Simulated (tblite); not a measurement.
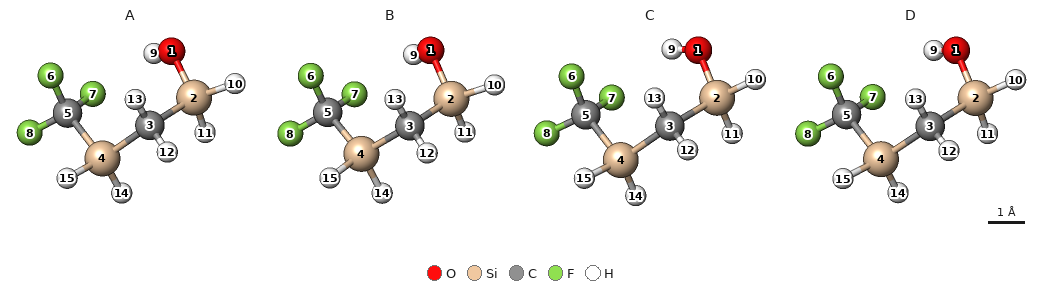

4 geometries from one relaxation of C2H7F3OSi2, in shuffled order. The picture is a ball-and-stick view, seen from a free direction.

Computed with GFN2-xTB geometry optimisation, gas phase (tblite 0.8.0). 

### Order the frames from highest to lowest energy.

B, A, D, C. They are steps 0, 5, 14, 45, at +12.7 kcal/mol, +2.76 kcal/mol, +0.58 kcal/mol relative to the last. The energy falls by 12.7 kcal/mol in 45 geometry steps. The largest move after the best rigid fit is that of H9, 0.27 Å. By element the largest moves are H 0.27 Å, O 0.22 Å, Si 0.19 Å, F 0.12 Å, C 0.10 Å. Among the contacts that change: Si4–C5 1.833 → 1.951 Å, Si2–C3 1.835 → 1.926 Å, O1–Si2 1.659 → 1.614 Å, Si2–H10 1.484 → 1.456 Å. Bond angles that change, for instance: Si2–C3–Si4 107.4° → 117.9°, C5–Si4–H14 112.8° → 103.0°, C3–Si4–H15 106.2° → 115.4°. Among other motions, groups turn about O1–Si2 by about 30°. Cost: 0.54 s on 1 thread of Intel(R) Xeon(R) Platinum 8259CL CPU @ 2.50GHz, with other jobs on the host.
